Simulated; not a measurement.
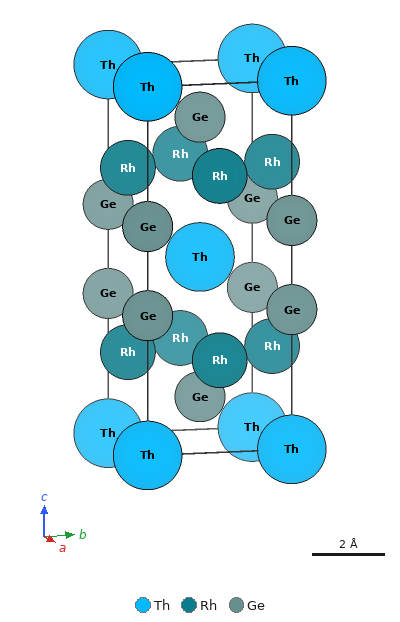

The input geometry (spheres-only view of the cell 2 times as large as that of the calculation, set on its symmetry axes, seen slightly off an axis).

Single-point calculation, with input and output: ThGe2Rh2

ThGe2Rh2 (I4/mmm, 5 atoms in the cell), computed with DFT, PBE, plane waves, PAW, Ueff = 40 eV on Rh d, no spin polarisation.

The structure was built on a prototype by a generator; it need not be a known phase. Some settings of this run were made unusual or wrong on purpose.

**Input file**
```yaml
crystal:
  lattice:
    - [-2.079856289072, 2.079856289072, 5.192129470662]
    - [2.079856289072, -2.079856289072, 5.192129470662]
    - [2.079856289072, 2.079856289072, -5.192129470662]
  atoms:
    - { symbol: Th, position: [8.090276036458e-21, 8.090276036458e-21, 7.497700108741e-36] }
    - { symbol: Rh, position: [0.75, 0.25, 0.5] }
    - { symbol: Rh, position: [0.25, 0.75, 0.5] }
    - { symbol: Ge, position: [0.3791220214413, 0.3791220214413, -7.455470996928e-35] }
    - { symbol: Ge, position: [0.6208779785587, 0.6208779785587, 4.128073700076e-35] }
basis:
  ecutwfc: 420
  ecutrho_ratio: 4
kpoints:
  mp_grid: { grid: [8, 8, 8] }
hamiltonian:
  xc: pbe
  hubbard: { sites: [{ species: Rh, l: d, u_eff: 40.0 }] }
scf:
  occupations: { method: gaussian, width: 0.05 }
  max_iter: 100
output:
  forces: true
  stress: true
```

Command:
```bash
dft run input.yaml --threads 8 --pin off --max-ram 12288MiB --backend cpu --events-out ev --progress --plain --runs-dir out
```

**Output**
```
basis.fft_grid_basis auto: the FFT boxes are laid along the combinations [[1, 0, 1], [0, 1, 1], [0, 0, 1]] of the cell's own vectors, 4.160, 4.160 and 5.967 Å long. The dense box has 30×30×40 points. Along the cell's own vectors, as sized, it would have 40×40×40, 1.78 times as many. Of the 16 symmetry operations that the crystal satisfies within crystal.symmetry.tolerance (time reversal apart; of a slab, those that keep its plane) the dense box along the cell's own vectors carries 16, and the one as laid loses 12 of those. basis.fft_grid_basis: typed keeps the cell's own vectors: state it where this run's energies or levels are differenced outside the engine with another run's, or held beside a run that keeps those vectors.
Th: projections on atomic orbitals take those of the free atom [Xe 4f14 5d10] 5f0 6s2 6p6 6d2 7s2, of charge +0.00 (hamiltonian.pseudopotentials.projection_atoms); the dataset's partial waves leave at most 9.8e-5 of an orbital's norm unspanned inside its sphere
Rh: projections on atomic orbitals take those of the free atom [Ar 3d10] 4s2 4p6 4d8 5s1, of charge +0.00 (hamiltonian.pseudopotentials.projection_atoms); the dataset's partial waves leave at most 8.9e-6 of an orbital's norm unspanned inside its sphere
Ge: projections on atomic orbitals take those of the free atom [Ar] 3d10 4s2 4p2, of charge +0.00 (hamiltonian.pseudopotentials.projection_atoms); the dataset's partial waves leave at most 1.2e-6 of an orbital's norm unspanned inside its sphere
Engine: dft, aarch64-unknown-linux-gnu
Pseudopotentials: kind: paw
Pseudopotential: Th, paw, valence charge 12, recommended cutoff 420 eV (normal), Th.paw
Pseudopotential: Rh, paw, valence charge 17, recommended cutoff 420 eV (normal), Rh.paw
Pseudopotential: Ge, paw, valence charge 14, recommended cutoff 420 eV (normal), Ge.paw
Functional definition: PBE
  parameter kappa = 0.804
  parameter beta = 0.06672455060314922
  exchange = pbe_x(kappa = kappa, mu = beta*pi^2/3)
  correlation = pbe_c(beta = beta)
Crystal: 5 atoms, lattice volume = 89.840 Å³
Basis set: ecut = 420 eV, 1701 PW (Γ), FFT grids on a1+a3, a2+a3, a3, exchange–correlation on 60×60×80 points (8 copies of the dense FFT grid, shifted against one another)
Bands: 42, of which v1, the nominal top of the filled ones, is band 37 counted from 1 (36 counted from 0)
Symmetry: 16 space group operations
Space group: I4/mmm (ITA 139), of the structure as read, at distance tolerance 4.5e-5 Å
k-points: 59 of 512
Non-local potential: Th, projectors of the file, l = 0: 3, l = 1: 2, l = 2: 2, l = 3: 3
Non-local potential: Rh, projectors of the file, l = 0: 3, l = 1: 2, l = 2: 2, l = 3: 1
Non-local potential: Ge, projectors of the file, l = 0: 2, l = 1: 2, l = 2: 3, l = 3: 1
PAW form: soft (Blöchl's): semilocal exchange-correlation on the pseudo side does not see the compensation charge
PAW one-centre angular grid: Th, 590 points (default); XC on 64 Gauss nodes
PAW one-centre angular grid: Rh, 590 points (default); XC on 64 Gauss nodes
PAW one-centre angular grid: Ge, 590 points (default); XC on 64 Gauss nodes
Initial density: superposition of atomic densities (chi_scale 0.1, normalization cell, long waves kept (reshape's long-wave potential 0.00 eV rms))
Initial wavefunctions: pseudopotential atomic-orbital guess
Functional: x = pbe(κ = 0.804, μ = 0.2195149727645171), c = pbe(β = 0.06672455060314922)
SCF iter   1: F=—  HF=-34596.085910 eV  |F-HF|=—  |Δ(HF+E_count)|=         —  Δρ=7.18e-2  dr2=8.99e0  ethr=3.10e-3  ⟨swp⟩=4.1  Hψ=7276  notcnv=0
preconditioner: auto → Kerker (q_TF=auto, 2.642 Å⁻¹)  [metal: Δε(μ)=0.009 eV  Ē_g=15.951 eV  σ=0.050 eV  W_gap=0.10  n_scr=32 (ndim 8)  ℏωp=29.3 eV  f_vac=0.000  D(μ)=3.80/eV (n_scr^D=32)]
SCF iter   2: F=—  HF=-34602.530963 eV  |F-HF|=—  |Δ(HF+E_count)|=    6.45e0  Δρ=5.15e-2  dr2=5.15e0  ethr=3.10e-3  ⟨swp⟩=2.4  Hψ=4484  notcnv=0  defer=37
SCF iter   3: F=—  HF=-34603.294754 eV  |F-HF|=—  |Δ(HF+E_count)|=   7.64e-1  Δρ=1.94e-2  dr2=5.93e-1  ethr=3.10e-3  ⟨swp⟩=3.5  Hψ=5319  notcnv=0  defer=38
SCF iter   4: F=—  HF=-34603.258491 eV  |F-HF|=—  |Δ(HF+E_count)|=   3.63e-2  Δρ=9.77e-3  dr2=1.07e-1  ethr=8.01e-4  ⟨swp⟩=2.3  Hψ=4716  notcnv=0  defer=41
SCF iter   5: F=—  HF=-34603.160158 eV  |F-HF|=—  |Δ(HF+E_count)|=   9.83e-2  Δρ=2.71e-3  dr2=1.11e-2  ethr=1.44e-4  ⟨swp⟩=2.7  Hψ=4479  notcnv=0  defer=42
SCF iter   6: F=—  HF=-34603.160019 eV  |F-HF|=—  |Δ(HF+E_count)|=   1.40e-4  Δρ=8.54e-4  dr2=1.13e-3  ethr=1.51e-5  ⟨swp⟩=2.0  Hψ=4721  notcnv=0  defer=42
SCF iter   7: F=—  HF=-34603.159880 eV  |F-HF|=—  |Δ(HF+E_count)|=   1.39e-4  Δρ=2.07e-4  dr2=6.47e-5  ethr=1.53e-6  ⟨swp⟩=2.0  Hψ=3221  notcnv=0  defer=42
SCF iter   8: F=—  HF=-34603.159870 eV  |F-HF|=—  |Δ(HF+E_count)|=   1.02e-5  Δρ=6.96e-5  dr2=8.46e-6  ethr=8.75e-8  ⟨swp⟩=3.0  Hψ=4675  notcnv=0  defer=41
SCF iter   9: F=—  HF=-34603.159869 eV  |F-HF|=—  |Δ(HF+E_count)|=   1.06e-6  Δρ=2.16e-5  dr2=7.28e-7  ethr=1.14e-8  ⟨swp⟩=2.1  Hψ=3193  notcnv=0  defer=41
SCF iter  10: F=-34603.159869 eV  HF=-34603.159869 eV  |F-HF|=2.70e-8  |Δ(HF+E_count)|=   1.40e-8  Δρ=7.82e-6  dr2=6.81e-8  ethr=1.35e-10  ⟨swp⟩=9.9  Hψ=10286  notcnv=0
SCF 1 converged in 10 iterations: F = -34603.159869 eV  dr2 = 6.81e-8
  greatest PAW one-centre occupation: 1.006 electrons in one spin orbital (limit 2), on the Rh atom at site 2 (counted from 0), in its partial waves of l = 1
```

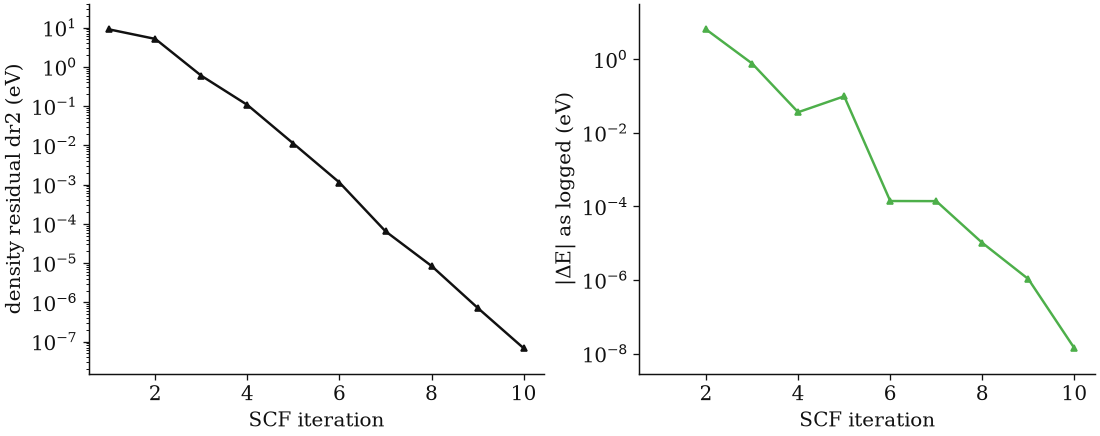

Convergence of the self-consistent field: density residual dr2 and size of the energy change against the SCF iteration. The residual falls at every step.

```
SCF converged after 10 iterations
Free energy (F): -34603.159869 eV
Harris-Foulkes:  -34603.159869 eV  (|F-HF|=2.70e-8)
Internal energy: -34603.156291 eV  (E = F + TS)
E sigma→0 (E₀):  -34603.158080 eV
Entropy (-TS):   -0.003578 eV (-0.716 meV/atom)
Fermi energy:    15.163925 eV
--- Per-component energies (eV) ---
  E_band       = -542.053367
  E_kinetic    = 1661.521822
  E_local      = -9339.707817  (includes V_loc(G=0)·N_el)
  E_nonlocal   = 1754.244645
  E_hartree    = 3936.139331
  E_xc         = -993.433526
  E_vxc        = -876.398989  (∫ρ·V_xc dr)
  E_hubbard    = 12.702745  (on-site DFT+U / exact-exchange correction)
  E_vhub       = -361.437236  (the Hubbard potential's part of the band-sum identity)
  E_paw        = -23287.584885  (= ΣΔE_a)
  E_vpaw       = -1252.551733  (= ΣTr[D̂ρ^β])
  E_aug_tail   = 0.002603  (compensation charges beyond the density's cutoff)
  E_ewald      = -8347.041209
  E_smearing   = -0.003578  (= −TS)
  E_closure    = -0.000000  (closes the sum)
  Σ components = -34603.159869   (vs F -34603.159869, Δ=0.00e0)
--- Forces (eV/Å), atoms counted from 1 ---
  atom   1  Th     0.00000000     0.00000000     0.00000000
  atom   2  Rh     0.00000000    -0.00000000     0.00000000
  atom   3  Rh    -0.00000000    -0.00000000     0.00000000
  atom   4  Ge     0.00000000    -0.00000000     1.11411698
  atom   5  Ge     0.00000000    -0.00000000    -1.11411698
  max |Σ_I F_I| component: 2.22e-16 eV/Å
--- Stress (GPa, compression-positive) ---
       25.828745       0.000000       0.000000
        0.000000      25.828745       0.000000
        0.000000       0.000000      14.127540
  P = ⅓ Tr σ = 21.9283 GPa (219.283 kbar)
Occupation matrices written to [file]
```

**What the run reported**

| quantity | value |
| --- | --- |
| outcome | converged |
| space group (tolerance 0.01 Å) | I4/mmm (139) |
| electrons treated | 74 |
| free energy | −34603.1599 eV |
| Fermi energy | 15.164 eV |
| pressure | 21.93 GPa |
| largest force (length of the vector) | 1.114 eV/Å |
| hardware | 8 threads of Arm Neoverse V1, 24 GiB of memory available, shared host |
| wall time | 3.4 s (CPU time 24 s) |
| peak memory | 0.83 GiB |

**What went wrong**

The input was spoiled on purpose: an enormous or negative U (`hamiltonian.hubbard`). Such a U drives the occupations to unphysical values. The run converged all the same; its numbers are those of the faulty input and shouldn't be used.
